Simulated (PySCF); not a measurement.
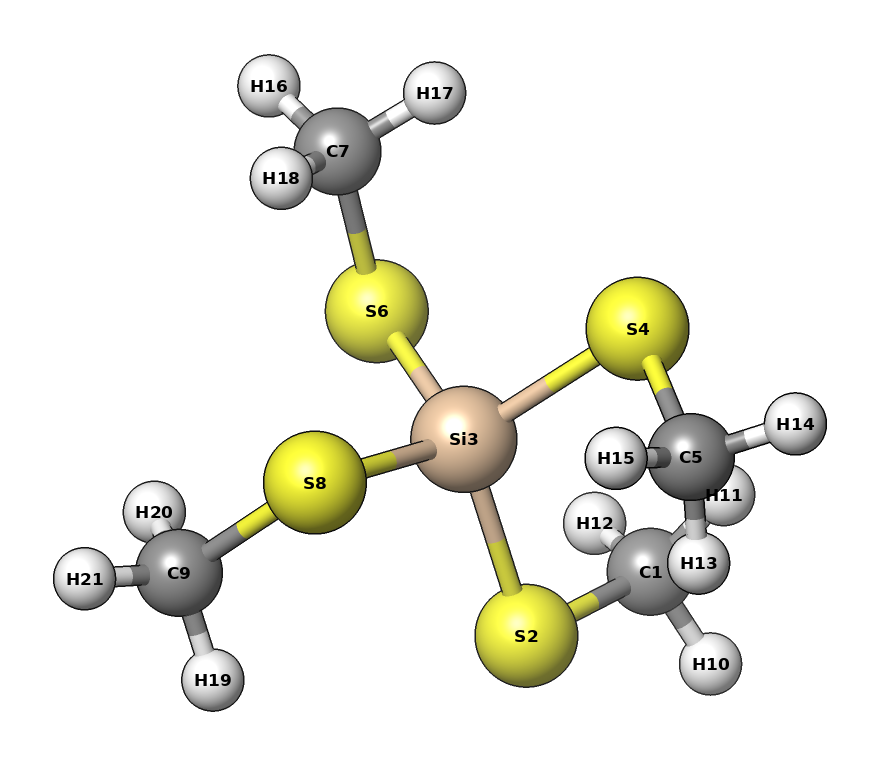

The computed structure is the end point of a PBE0-D3(BJ)/def2-SVP optimisation. No frequency run is at hand to confirm it as a minimum. Electric field gradients from the ground-state density, PBE0/pcSseg-1 in chloroform (IEF-PCM) (PySCF 2.14.0), non-relativistic apart from any core potentials.

Give the largest field-gradient component, the quadrupole coupling constant and the asymmetry for 33S at S2 (Q = −67.81 mb), 33S at S4 (Q = −67.81 mb), 33S at S6 (Q = −67.81 mb), 33S at S8 (Q = −67.81 mb).

```json
{"atom": "S2", "V_zz (a.u.)": "−2.167", "e²qQ/h (MHz)": "34.5", "η": "0.84"}
{"atom": "S4", "V_zz (a.u.)": "−2.175", "e²qQ/h (MHz)": "34.7", "η": "0.84"}
{"atom": "S6", "V_zz (a.u.)": "−2.172", "e²qQ/h (MHz)": "34.6", "η": "0.84"}
{"atom": "S8", "V_zz (a.u.)": "−2.169", "e²qQ/h (MHz)": "34.6", "η": "0.84"}
```

Time and hardware: the PBE0/pcSseg-1 NMR shielding run behind this (21 atoms in its input) took 2.5 min of wall time on one thread (processor not recorded).
